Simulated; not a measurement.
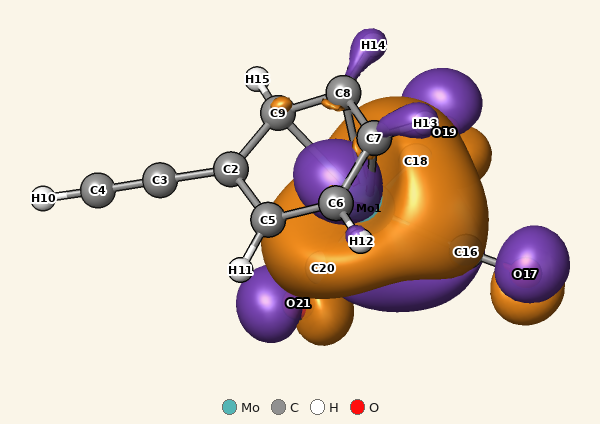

Figure. C$_{11}$H$_{6}$MoO$_{3}$ (triplet). One frontier orbital at ±0.06 Å⁻³ᐟ² (orange and purple are the two phases), seen from one side.

Geometry: PBE-D4/def2-SVP; core potentials replace the inner electrons of Mo.

Level of theory: UKS PBE0-D4/def2-TZVP.

The calculation's input:

```
crystal:
  periodic: [false, false, false]
  atoms:
    - {symbol: Mo, position_ang: [0.110966, 0.591512, -0.976912]}
    - {symbol: C, position_ang: [0.083366, -1.130356, 1.207787]}
    - {symbol: C, position_ang: [0.036204, -2.512675, 1.401014]}
    - {symbol: C, position_ang: [-0.011465, -3.739570, 1.547284]}
    - {symbol: C, position_ang: [1.320824, -0.405096, 1.029782]}
    - {symbol: C, position_ang: [1.362388, 1.007301, 1.014640]}
    - {symbol: C, position_ang: [0.142425, 1.781571, 1.032647]}
    - {symbol: C, position_ang: [-1.097281, 1.079635, 1.002877]}
    - {symbol: C, position_ang: [-1.124246, -0.335600, 0.915330]}
    - {symbol: H, position_ang: [-0.055067, -4.808310, 1.700117]}
    - {symbol: H, position_ang: [2.266235, -0.967940, 1.010428]}
    - {symbol: H, position_ang: [2.331097, 1.524137, 0.958827]}
    - {symbol: H, position_ang: [0.170988, 2.877144, 1.093064]}
    - {symbol: H, position_ang: [-2.038848, 1.646993, 0.951769]}
    - {symbol: H, position_ang: [-2.089655, -0.852050, 0.827789]}
    - {symbol: C, position_ang: [0.835568, 2.057732, -2.103328]}
    - {symbol: O, position_ang: [1.170337, 2.945437, -2.784552]}
    - {symbol: C, position_ang: [-1.491438, 0.967080, -2.049397]}
    - {symbol: O, position_ang: [-2.454323, 1.196331, -2.667971]}
    - {symbol: C, position_ang: [0.229109, -1.010610, -2.189086]}
    - {symbol: O, position_ang: [0.302806, -1.912656, -2.922110]}
basis:
  gaussian: {orbitals: def2-TZVP, fitting: {mean_field: def2-universal-jkfit}, initial_orbitals: start.molden}
magnetization: {spin_polarized: true, initial_magnetization: 2}
hamiltonian: {xc: pbe0, dispersion: d4}
scf: {omitted_lower_state_checks: [starts]}
output: {orbitals: {seedname: orbitals}}
```

Run with:

```sh
dft run in.yaml --threads 2 --pin off --events-out ev --progress --plain --max-ram 20480MiB --backend cuda --devices 0, --max-vram 18GiB
```

Question: Which orbital is it: HOMO (β) or LUMO (β)?

Answer: The HOMO (β), at −6.59 eV. Its weight (Hirshfeld) is mainly on Mo1 (about 50 %), C18 (about 10 %), C16 (about 10 %), C20 (about 10 %), O19 (about 5 %) and O17 (about 5 %).

The PBE0-D4/def2-TZVP single point behind this (21 atoms in its input) took 7.5 s on one NVIDIA H100 GPU, with 2 threads of AMD EPYC 7R13. The host and GPU were shared with other jobs. The program was a development build.
